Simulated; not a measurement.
# Run report: HfO2, single-point calculation

HfO2 (slab, 6 atoms in the cell), computed with DFT, PBE, dispersion d3bj, plane waves, PAW.

The run did not end well.

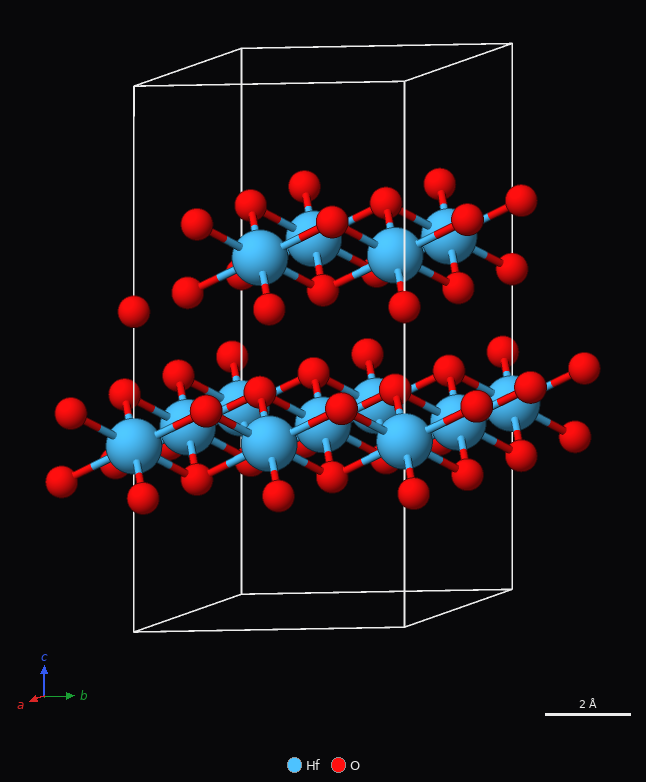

Fig. 1: The structure as given in the input (ball-and-stick view of the 2 × 2 repeat of the cell, with the vacuum cut short, seen slightly off an axis; bonded neighbours outside the cell are drawn too).

What the run reported

- outcome: stopped at the time limit
- hardware: 1 thread of AMD EPYC (Zen 5), 32 GiB of memory available, shared host
- wall time: 46 s
- peak memory: 2.2 GiB

Diagnosis

This input holds a deliberate fault: a smearing of electronvolts (`scf.occupations`). So wide a smearing fills empty bands and washes out gaps and moments. The run was cut off by its time limit, so the output is incomplete.

Input file
```yaml
crystal:
  lattice:
    - [3.2427024241, 0.0, 0.0]
    - [-1.621351212, 2.8082626762, 0.0]
    - [0.0, 0.0, 40.3854576128]
  atoms:
    - { symbol: Hf, position: [0.0, 0.0, 0.4480658413] }
    - { symbol: O, position: [0.3333333333, 0.6666666667, 0.4717910342] }
    - { symbol: O, position: [0.6666666667, 0.3333333333, 0.4239282549] }
    - { symbol: Hf, position: [0.3333333333, 0.6666666667, 0.5519341587] }
    - { symbol: O, position: [0.6666666667, 0.3333333333, 0.5760717451] }
    - { symbol: O, position: [0.0, 0.0, 0.5282089658] }
  periodic: [true, true, false]
basis:
  ecutwfc: 420
kpoints:
  mp_grid: { grid: [12, 12, 1] }
hamiltonian:
  xc: pbe
  dispersion: d3bj
scf:
  occupations: { method: fermi_dirac, width: 5.0 }
  max_iter: 60
output:
  forces: true
  eigenvalues: true
  stress: true
```

Run as:
```bash
dft run input.yaml --threads 1 --pin off --max-ram 2560MiB --backend cpu --events-out ev --progress --plain --runs-dir out
```

Log
```
band count auto-derived: 671 (N_el = 76.0; filled up to band 38; 46 by the electrons, moments and atoms)
Engine: dft, x86_64-unknown-linux-gnu
Pseudopotentials: kind: paw
Pseudopotential: Hf, paw, valence charge 26, recommended cutoff 420 eV (normal), Hf.paw
Pseudopotential: O, paw, valence charge 6, recommended cutoff 420 eV (normal), O.paw
Functional definition: PBE
  parameter kappa = 0.804
  parameter beta = 0.06672455060314922
  exchange = pbe_x(kappa = kappa, mu = beta*pi^2/3)
  correlation = pbe_c(beta = beta)
Crystal: 6 atoms, lattice volume = 367.765 Å³
Basis set: ecut = 420 eV, 7311 PW (Γ), exchange–correlation on 48×48×540 points (8 copies of the dense FFT grid, shifted against one another)
Bands: 671, of which v1, the nominal top of the filled ones, is band 38 counted from 1 (37 counted from 0)
Symmetry: 12 space group operations
Space group: P-3m1 (ITA 164), of the structure as read, at distance tolerance 7.2e-5 Å
k-points: 19 of 144
Non-local potential: Hf, projectors of the file, l = 0: 3, l = 1: 2, l = 2: 2, l = 3: 3
Non-local potential: O, projectors of the file, l = 0: 2, l = 1: 2, l = 2: 1
PAW form: soft (Blöchl's): semilocal exchange-correlation on the pseudo side does not see the compensation charge
PAW one-centre angular grid: Hf, 590 points (default); XC on 64 Gauss nodes
PAW one-centre angular grid: O, 110 points (default); XC on 64 Gauss nodes
Initial density: superposition of atomic densities (neutral atoms: chi_scale 0, normalization atom), corrected by the library's trained network
Initial wavefunctions: pseudopotential atomic-orbital guess
Functional: x = pbe(κ = 0.804, μ = 0.2195149727645171), c = pbe(β = 0.06672455060314922)
```
